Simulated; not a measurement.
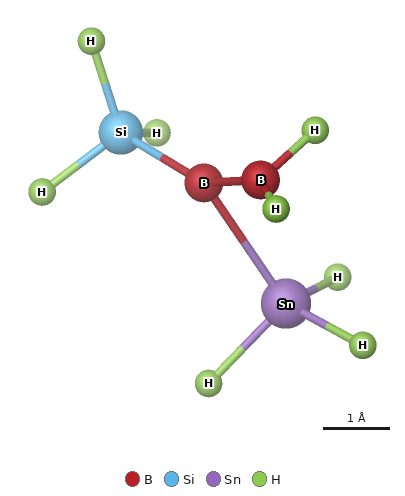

*The structure (ball-and-stick view, seen at a tilt). Sticks mark near contacts.*

Phonon calculation, with input and output: SnB$_{2}$SiH$_{8}$

- system: SnB$_{2}$SiH$_{8}$
- method: RKS r2SCAN-D4/def2-SVP

It belongs to a series of runs on one base structure; here: vibrations at the highest image of the band.

Input:
```yaml
crystal:
  periodic: [false, false, false]
  atoms:
    - { symbol: B, position_ang: [-0.619856, 1.721085, -0.490786] }
    - { symbol: B, position_ang: [-0.169291, 0.517154, 0.38125] }
    - { symbol: Si, position_ang: [-0.193016, -0.61718, 2.021665] }
    - { symbol: Sn, position_ang: [0.690983, -0.494422, -1.534184] }
    - { symbol: H, position_ang: [-1.719519, 1.187056, -0.723528] }
    - { symbol: H, position_ang: [-0.334139, 2.7333, -1.064824] }
    - { symbol: H, position_ang: [1.208706, -0.571848, 2.550111] }
    - { symbol: H, position_ang: [-1.117328, -0.109381, 3.080133] }
    - { symbol: H, position_ang: [-0.529983, -2.047191, 1.740035] }
    - { symbol: H, position_ang: [0.644682, 0.40277, -2.992522] }
    - { symbol: H, position_ang: [-0.118398, -1.984088, -1.790446] }
    - { symbol: H, position_ang: [2.334158, -0.792453, -1.142905] }
basis:
  gaussian: { orbitals: def2-SVP }
hamiltonian:
  xc: r2scan
  dispersion: d4
phonons: {}
```

Hardware: 2 threads of Intel Xeon @ 2.50GHz (Skylake/Cascade Lake), 16 GiB of memory available, shared host.

Run as:
```bash
dft run input.yaml --threads 2 --pin off --max-ram 3072MiB --backend cpu --events-out ev --progress --plain --runs-dir out
```

The program's output:
```
Engine: dft, x86_64-unknown-linux-gnu
Functional definition: r2SCAN
  parameter k0 = 0.174
  parameter k1 = 0.065
  parameter a1 = 4.9479
  exchange = r2scan_x(k0 = k0, k1 = k1, a1 = a1)
  correlation = r2scan_c
1259 factors; their error is unknown
mean field evaluation 1: about -15182.8582 eV, gradient 3.0e1 eV
mean field evaluation 2: about -15180.1177 eV, gradient 3.9e1 eV
mean field evaluation 4: about -15186.2431 eV, gradient 1.5e0 eV
mean field evaluation 8: about -15186.2580 eV, gradient 3.7e-2 eV
mean field evaluation 16: about -15186.2078 eV, gradient 3.4e-5 eV
mean field -15186.20777666 eV, -558.0828422110 hartree, gradient 4.4e-6 eV, S^2 0.000000; 0 other end points of the search recorded, 0 dependent functions left out
the calculation of the forces begins
reference -15186.20779037 eV, -558.0828427147 hartree; 27, 27 occupied and 85, 85 virtual orbitals, 1259 factors
these checks for a lower state are left out or cut short: stability, starts, cluster_reference, orbital_swaps, neighbouring_geometries, increment
1259 factors; their error is unknown
mean field -15186.20770934 eV, -558.0828397369 hartree, gradient 1.8e-6 eV, S^2 0.000000; 0 other end points of the search recorded, 0 dependent functions left out
[... from here on the field's lines of each further geometry are left out, up to the last ...]
the calculation of the forces begins
reference -15186.20778419 eV, -558.0828424875 hartree; 27, 27 occupied and 85, 85 virtual orbitals, 1259 factors
these checks for a lower state are left out or cut short: stability, starts, cluster_reference, orbital_swaps, neighbouring_geometries, increment
1259 factors; their error is unknown
mean field evaluation 448: about -15186.2078 eV, gradient 3.6e-5 eV
mean field -15186.20777204 eV, -558.0828420411 hartree, gradient 1.1e-6 eV, S^2 0.000000; 0 other end points of the search recorded, 0 dependent functions left out
the calculation of the forces begins
reference -15186.20778575 eV, -558.0828425448 hartree; 27, 27 occupied and 85, 85 virtual orbitals, 1259 factors
WARN: phonons: modes at or below zero, which the zero-point energy, F, S and C_V leave out: 1, the lowest at -316.98 cm⁻¹. A minimum has none, and a first-order saddle one
Total energy: -15186.27501418 eV, -558.0853131443 hartree
Atom 0 at    -0.619856     1.721085    -0.490786 Å, force    -0.002331    -0.001428    -0.000885 eV/Å
Atom 1 at    -0.169291     0.517154     0.381250 Å, force     0.000640     0.001441     0.001510 eV/Å
Atom 2 at    -0.193016    -0.617180     2.021665 Å, force     0.000347     0.000672    -0.000326 eV/Å
Atom 3 at     0.690983    -0.494422    -1.534184 Å, force     0.000304     0.000590    -0.000445 eV/Å
Atom 4 at    -1.719519     1.187056    -0.723528 Å, force     0.000161     0.000948    -0.000421 eV/Å
Atom 5 at    -0.334139     2.733300    -1.064824 Å, force     0.000757    -0.000168    -0.000262 eV/Å
Atom 6 at     1.208706    -0.571848     2.550111 Å, force    -0.000386    -0.001161    -0.000058 eV/Å
Atom 7 at    -1.117328    -0.109381     3.080133 Å, force     0.000938    -0.000450     0.000466 eV/Å
Atom 8 at    -0.529983    -2.047191     1.740035 Å, force    -0.000711    -0.000180     0.000047 eV/Å
Atom 9 at     0.644682     0.402770    -2.992522 Å, force    -0.000299    -0.000421    -0.000259 eV/Å
Atom 10 at    -0.118398    -1.984088    -1.790446 Å, force     0.000477    -0.000003     0.000105 eV/Å
Atom 11 at     2.334158    -0.792453    -1.142905 Å, force     0.000102     0.000158     0.000527 eV/Å
Dipole moment:    -0.001435    -0.070842    -0.028156 e Å
Vibrations: -316.98 56.14 88.11 111.74 125.54 228.71 329.54 359.27 408.28 533.75 583.48 608.24 645.66 667.38 721.91 733.47 813.92 876.91 917.52 949.20 977.95 1280.69 1904.42 1916.95 1921.10 2198.62 2209.65 2220.10 2369.84 2704.40 cm⁻¹, zero-point energy 1.826440 eV
```

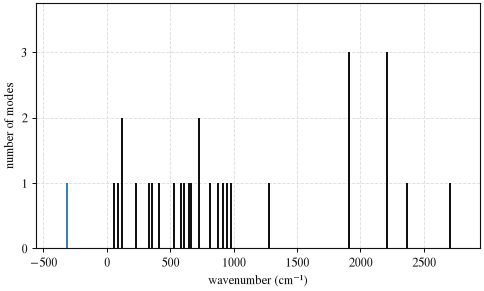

*Harmonic vibrational wavenumbers from the force constants; neighbouring modes closer than 14 cm⁻¹ are counted in one stick, and imaginary ones are drawn at negative wavenumbers.*

30 modes from 317i to 2704 cm⁻¹, 1 imaginary beyond 8i (317i cm⁻¹): a first-order saddle point, if the geometry is stationary.

Key numbers:

| quantity | value |
| --- | --- |
| outcome | converged |
| total energy | −15186.2750 eV |
| mean-field energy | −15186.2078 eV |
| largest force (length of the vector) | 0.003 eV/Å |
| wall time | 2.5 min (CPU time 4.9 min) |
| peak memory | 0.2 GiB |
